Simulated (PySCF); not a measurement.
Si₃NH₉O: NMR shielding calculation

- system: Si₃NH₉O
- method: GIAO LC-wPBE/pcSseg-1 NMR shielding, non-relativistic, gas phase (PySCF 2.14.0)

The geometry comes from this level: PBE0-D3(BJ)/def2-SVP. Figures and captions count atoms from 1; the log counts them from 0 in places.

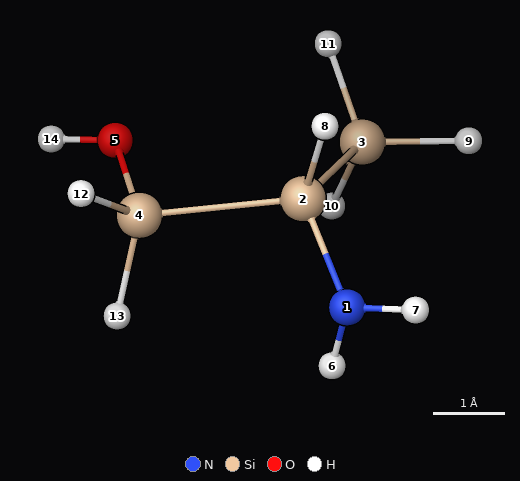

*The input geometry (ball-and-stick view, seen at a tilt; atoms are numbered from 1 in the order of the input).*

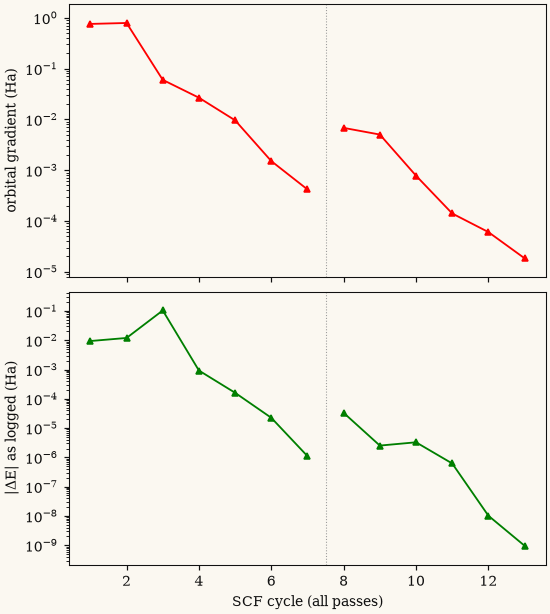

*Convergence of the self-consistent field: orbital gradient and size of the energy change against the SCF cycle. The dotted line marks the change from a coarse to the final integration grid.*

The first 7 cycles use a coarse grid, the final grid takes over at cycle 8, and the field converges after 13 cycles in all.

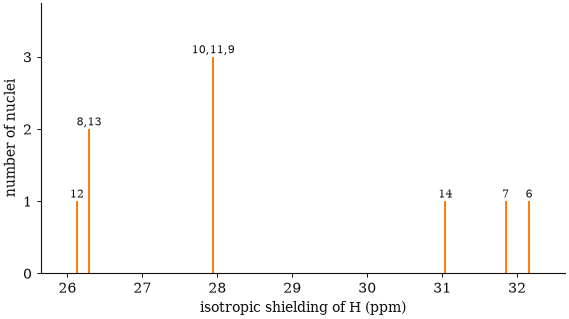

*Isotropic shieldings of the hydrogen nuclei in this fixed geometry, labelled by atom number; shielding grows to the right, so chemical shift grows to the left.*

The least shielded is H12 (26.1 ppm), the most shielded H6 (32.2 ppm).

The input that produced these results follows, with the program's output.

The input:
```
{"job": {"kind": "nmr", "xc": "LC-wPBE", "basis": "pcSseg-1", "pop": false}, "charge": 0, "multiplicity": 1}
N     -1.336577    -1.857327     0.116144
Si    -0.461928    -0.534649    -0.614114
Si    -1.241437     1.644653    -0.152202
Si     1.732585    -0.590126     0.203146
O      2.200674     1.018910     0.205467
H     -1.323329    -1.926957     1.128767
H     -2.270217    -2.058373    -0.228725
H     -0.500029    -0.736379    -2.097755
H     -2.705946     1.758902    -0.458268
H     -1.063600     1.958885     1.301150
H     -0.514122     2.671043    -0.961166
H      2.669836    -1.432734    -0.608963
H      1.738698    -1.160592     1.594055
H      3.066837     1.230088     0.565479
```

The first line tells a small driver script what to run in PySCF; the rest is the geometry in Å.

Launched with:
```bash
OMP_NUM_THREADS=1 python <driver script> task.json out
```

The program's output:
```
coarse grid: 12600 points
cycle   1  E = -1003.3624938669  dE = -9.414e-03  |g| = 7.568e-01  |ddm| = 3.233e+00
cycle   2  E = -1003.3744729381  dE = -1.198e-02  |g| = 7.898e-01  |ddm| = 1.067e+00
cycle   3  E = -1003.4787824745  dE = -1.043e-01  |g| = 5.994e-02  |ddm| = 5.664e-01
cycle   4  E = -1003.4797064496  dE = -9.240e-04  |g| = 2.669e-02  |ddm| = 8.727e-02
cycle   5  E = -1003.4798670593  dE = -1.606e-04  |g| = 9.577e-03  |ddm| = 3.282e-02
cycle   6  E = -1003.4798895209  dE = -2.246e-05  |g| = 1.509e-03  |ddm| = 1.178e-02
cycle   7  E = -1003.4798906227  dE = -1.102e-06  |g| = 4.173e-04  |ddm| = 4.043e-03
final grid: 106328 points
cycle   8  E = -1003.5310169495  dE = -3.318e-05  |g| = 6.800e-03  |ddm| = 2.210e-02
cycle   9  E = -1003.5310194781  dE = -2.529e-06  |g| = 5.024e-03  |ddm| = 6.402e-03
cycle  10  E = -1003.5310227534  dE = -3.275e-06  |g| = 7.791e-04  |ddm| = 3.221e-03
cycle  11  E = -1003.5310233732  dE = -6.198e-07  |g| = 1.405e-04  |ddm| = 7.280e-04
cycle  12  E = -1003.5310233834  dE = -1.019e-08  |g| = 6.050e-05  |ddm| = 4.006e-04
cycle  13  E = -1003.5310233843  dE = -9.602e-10  |g| = 1.844e-05  |ddm| = 8.345e-05
converged SCF energy = -1003.5310233843

GIAO shielding tensors (ppm)
atom      isotropic    diamagn.    paramagn.     s11        s22        s33       span
  0 N      278.222     317.906     -39.684    239.388    260.279    334.999     95.611
  1 Si     399.780     880.509    -480.729    326.129    393.594    479.616    153.487
  2 Si     462.651     880.258    -417.607    455.242    462.194    470.517     15.275
  3 Si     377.583     878.800    -501.217    314.860    347.380    470.507    155.647
  4 O      346.723     388.870     -42.147    295.881    354.807    389.481     93.600
  5 H       32.159      32.021       0.138     23.891     29.162     43.424     19.534
  6 H       31.845      29.980       1.865     23.654     27.660     44.220     20.566
  7 H       26.278      29.765      -3.486     23.179     25.199     30.456      7.278
  8 H       27.966      29.171      -1.204     24.931     25.669     33.298      8.367
  9 H       27.921      29.800      -1.879     24.899     26.455     32.409      7.510
 10 H       27.950      29.145      -1.195     24.549     26.306     32.995      8.446
 11 H       26.127      28.230      -2.103     22.882     24.679     30.818      7.936
 12 H       26.299      29.469      -3.171     23.328     25.342     30.226      6.899
 13 H       31.043      29.445       1.598     21.910     25.326     45.893     23.983
```

Results in brief:

```tsv
quantity	value
outcome	converged
total energy	−1003.531023 hartree
HOMO	−9.36 eV
LUMO	1.58 eV
dipole moment	1.39 D
isotropic shielding, N	278.2 ppm
isotropic shielding, Si	377.6 to 462.7 ppm
isotropic shielding, O	346.7 ppm
isotropic shielding, H	26.1 to 32.2 ppm
hardware	1 CPU thread, shared host
wall time	32 s
peak memory	0.8 GiB
```

Hardware used: one thread of Arm Neoverse V1. The machine was shared with other jobs.
